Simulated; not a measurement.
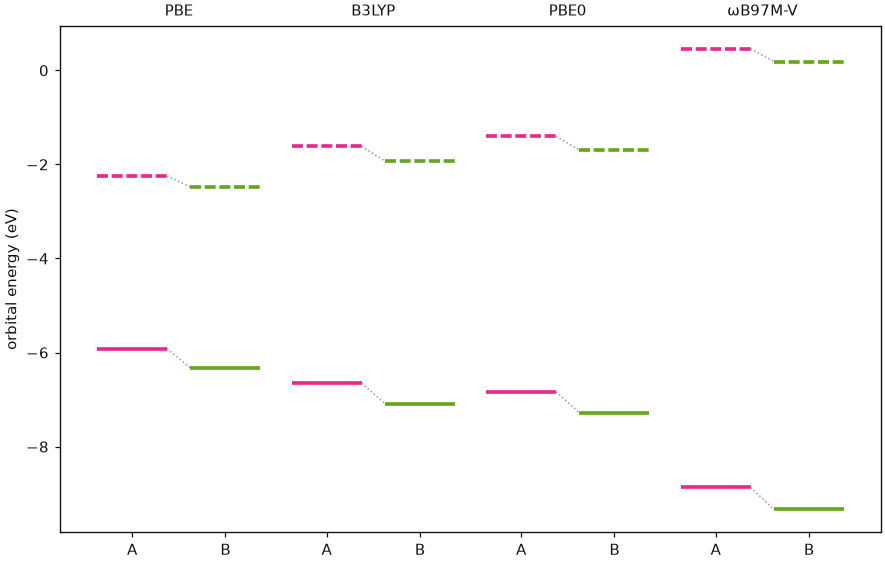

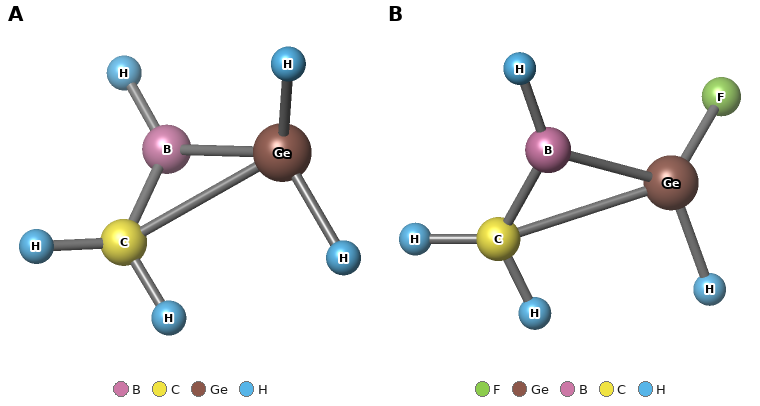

One change: A, CH₅BGe (SMILES [BH]1[CH2][GeH2]1), becomes B, CH₄BFGe (SMILES [F][Ge@H]1[BH][CH2]1). H on Ge is replaced by F. HOMO (solid) and LUMO (dashed) computed in def2-TZVPP at PBE0-D4/def2-TZVP geometries, both minima by their frequencies, gas phase. Empty levels above zero depend strongly on the basis.

What does the change do to HOMO and LUMO?

Answer. PBE: the HOMO falls by 0.41 eV, the LUMO falls by 0.24 eV, and the separation goes from 3.67 to 3.84 eV. B3LYP: the HOMO falls by 0.44 eV, the LUMO falls by 0.31 eV, and the separation goes from 5.03 to 5.16 eV. PBE0: the HOMO falls by 0.45 eV, the LUMO falls by 0.29 eV, and the separation goes from 5.43 to 5.59 eV. ωB97M-V: the HOMO falls by 0.47 eV, the LUMO falls by 0.27 eV, and the separation goes from 9.33 to 9.52 eV.

Do the functionals agree on the effect?

Answer. They agree on the direction for both levels; the HOMO shift lies between −0.47 and −0.41 eV and the LUMO shift between −0.31 and −0.24 eV, while the separations themselves differ by up to 5.7 eV between functionals.
